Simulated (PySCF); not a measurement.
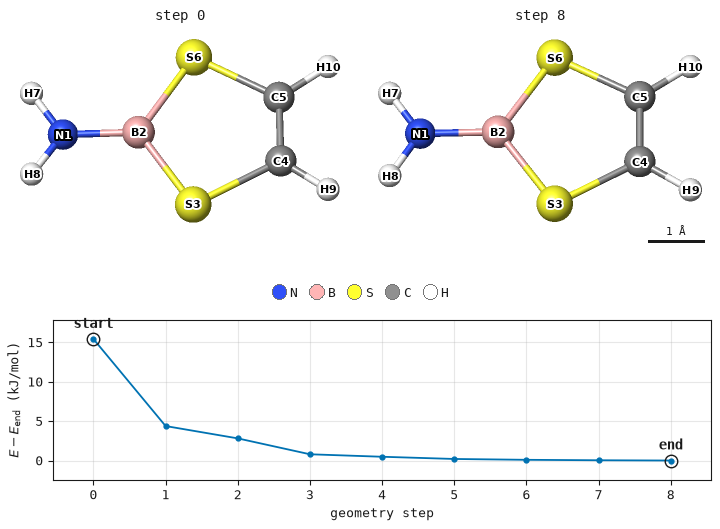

First and last geometry of a relaxation of C2H4BNS2, with the history of the run. A ball-and-stick model, seen at a tilt.

The start comes from GFN2-xTB. Its atoms were then displaced at random by about 0.01 Å.

Level of theory: PBE0-D3(BJ)/def2-SVP geometry optimisation, gas phase in PySCF. 

> What do the curves and the structures tell?

It converged. The energy falls by 15.4 kJ/mol in 8 geometry steps. N1 moves most after the best rigid fit: 0.052 Å. Largest moves by element: N 0.052 Å, H 0.045 Å, S 0.034 Å, C 0.024 Å, B 0.011 Å. Some distances before and after: S3–C4 1.797 → 1.747 Å, N1–B2 1.360 → 1.401 Å, C4–H9 1.053 → 1.092 Å, N1–H8 0.985 → 1.010 Å. Bond angles that change, for instance: C5–C4–H9 127.7° → 123.7°, B2–N1–H8 125.6° → 123.0°, S3–C4–H9 115.2° → 117.6°. Cost: 50 s on 1 thread of Arm Neoverse V1 (shared host).

```
step  E − E(0), kJ/mol
   0              0.00
   1            -11.05
   2            -12.61
   3            -14.63
   4            -14.95
   5            -15.23
   6            -15.34
   7            -15.39
   8            -15.43
```
